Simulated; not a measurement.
# Calculations on BNH$_{5}$F

### Relaxation

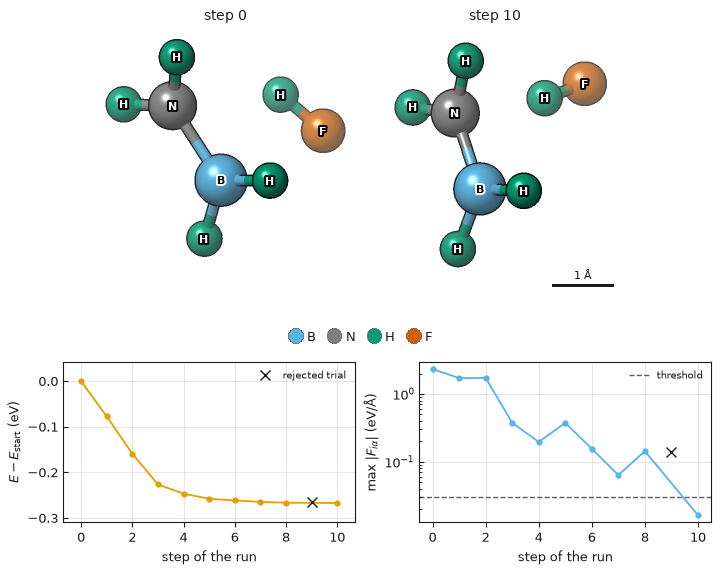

First and last geometry of a relaxation of BNH5F, with the history of the run. Style: ball-and-stick. Shown at a tilt.

The run was meant to prepare an end point of a later path (reaction) calculation, from a guessed geometry; whether the relaxed structure still is that end point isn't judged here.

Level of theory: RKS PBE0/def2-TZVP.

The input:
```yaml
crystal:
  periodic: [false, false, false]
  atoms:
    - { symbol: B, position_ang: [0.023961, -0.169886, 0.259387] }
    - { symbol: "N", position_ang: [0.035605, -0.270577, 1.72989] }
    - { symbol: H, position_ang: [-0.781607, -0.533418, 2.254192] }
    - { symbol: H, position_ang: [0.891316, -0.308824, 2.258547] }
    - { symbol: H, position_ang: [1.068034, -0.052299, -0.302364] }
    - { symbol: H, position_ang: [-1.017086, -0.314172, -0.302644] }
    - { symbol: F, position_ang: [-0.30962, 2.330092, 0.440816] }
    - { symbol: H, position_ang: [-0.256103, 1.917485, 1.265875] }
basis:
  gaussian: { orbitals: def2-TZVP }
hamiltonian:
  xc: pbe0
relax:
  f_tol: 0.03
  max_steps: 50
```

Launched with:
```bash
dft run input.yaml --threads 4 --pin off --max-ram 5120MiB --backend cpu --events-out ev --progress --plain --runs-dir out
```

Q: Read the history and describe the run.

A: It converged. The largest move after the best rigid fit is that of F7, 0.88 Å. Largest moves by element: F 0.88 Å, H 0.42 Å, B 0.30 Å, N 0.27 Å. Some distances before and after: B1–N2 1.474 → 1.399 Å, F7–H8 0.924 → 0.936 Å. After 9 accepted moves (10 points after the start) the energy has fallen by 0.267 eV. The largest force component goes from 2.3 to 0.016 eV/Å. The line search rejected the trial step at point 9 of the run, counted from 0. The run took 14 s on 4 threads of Intel(R) Xeon(R) Platinum 8259CL CPU @ 2.50GHz (Skylake/Cascade Lake), with other jobs on the host, peak memory 0.21 GiB.

Limits of the set-up: the start holds two separate molecules, 2.3 Å apart at their closest, whose relative position is a soft coordinate and is computed without a dispersion correction.

### Relaxation

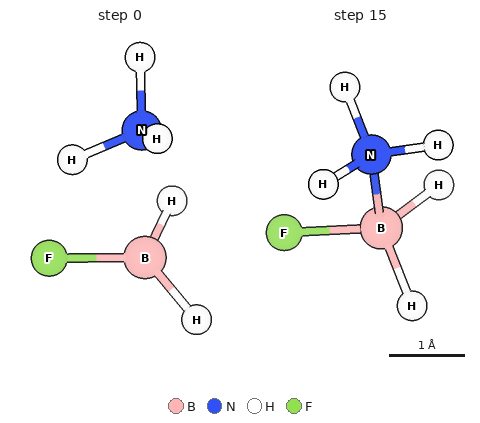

The structure of BNH₅F before (left) and after (right) a relaxation, at one scale.

Style: ball-and-stick. Shown from a free direction.

The run was meant to prepare an end point of a later path (reaction) calculation, from a guessed geometry; whether the relaxed structure still is that end point isn't judged here.

Method: RKS PBE0/def2-TZVP. Set-up: no spin polarisation; force threshold 0.03 eV/Å; at most 50 steps.

Q: What changed between the two?

A: An H atom moves most after the best rigid fit: 1.05 Å. Largest moves by element: H 1.05 Å, B 0.61 Å, N 0.50 Å, F 0.48 Å. Some distances before and after: B–N 2.738 → 1.656 Å, B–F 1.327 → 1.396 Å, B–H 1.196 → 1.217 Å, H–N 1.033 → 1.016 Å. New bonds form, among them: B–N (2.74 → 1.66 Å). Bond angles that change, for instance: H–B–H 124.2° → 114.8°, H–B–F 117.7° → 114.2°. After 13 accepted moves (15 points after the start) the energy has fallen by 20.5 kcal/mol. The largest force component goes from 0.84 to 0.016 eV/Å. The line search rejected the trial steps at points 5, 10 of the run, counted from 0. The forces were under the threshold at step 13 (counted from 0), but the run went on from there.

### Path

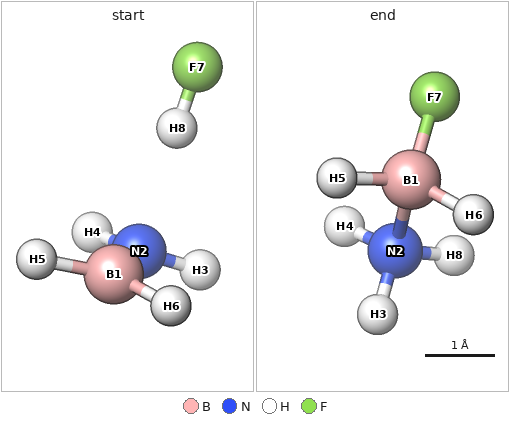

The two relaxed end points of a path for BNH₅F. Style: ball-and-stick. Shown from a free direction.

All numbers below come from RKS PBE0/def2-TZVP.

Run with 9 movable images; climbing image; force threshold 0.05 eV/Å; iteration limit 60.

Start:
```xyz
8

B     0.0611   -0.4599    0.1833
N     0.0112   -0.0903    1.5318
H    -0.8261   -0.1849    2.0858
H     0.8435    0.0355    2.0870
H     1.1185   -0.4586   -0.3714
H    -0.9596   -0.7315   -0.3736
F    -0.3584    2.7078    1.2252
H    -0.2356    1.7803    1.2357
```

End:
```xyz
8

B     0.0439    0.3624    0.1100
N    -0.1361    0.2373    1.7512
H    -0.3629   -0.7150    2.0195
H     0.7231    0.5126    2.2187
H     0.9609   -0.3924   -0.1554
H    -1.0380    0.0279   -0.3351
F     0.3439    1.7134   -0.0737
H    -0.8804    0.8521    2.0685
```

What barrier does the band find between them, and by what path?

Answer. The highest point, image 4, lies 13.4 kcal/mol above the start and 32.0 kcal/mol above the end; the end is at −18.6 kcal/mol relative to the start. Breaking: F7–H8 (0.94 → 1.08 at the top → 2.61 Å). Forming: B1–F7 (3.36 → 1.80 at the top → 1.40 Å), N2–H8 (1.91 → 1.39 at the top → 1.02 Å). The band converged in 11 iterations, with a climbing image at the top. At the top, the vibrational analysis gives one imaginary mode (724i cm⁻¹), as a transition state must have.

Energies of the converged images:

| image | path (Å) | E (kcal/mol) |
| --- | --- | --- |
| 0 | 0.00 | 0.0 |
| 1 | 0.44 | 0.4 |
| 2 | 0.89 | 1.7 |
| 3 | 1.33 | 6.1 |
| 4 | 1.78 | 13.4 |
| 5 | 2.15 | -0.6 |
| 6 | 2.53 | -14.4 |
| 7 | 2.91 | -17.1 |
| 8 | 3.29 | -17.7 |
| 9 | 3.67 | -18.3 |
| 10 | 4.05 | -18.6 |

The geometry at the top of the path:

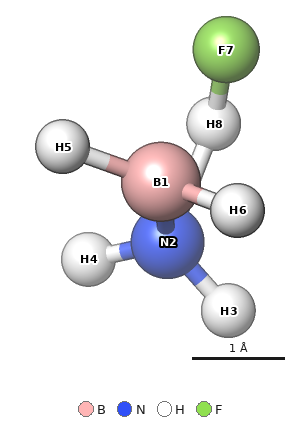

The run took 2.1 min on 4 threads of Intel(R) Xeon(R) Platinum 8259CL CPU @ 2.50GHz (Skylake/Cascade Lake) (shared host), peak memory 0.24 GiB.
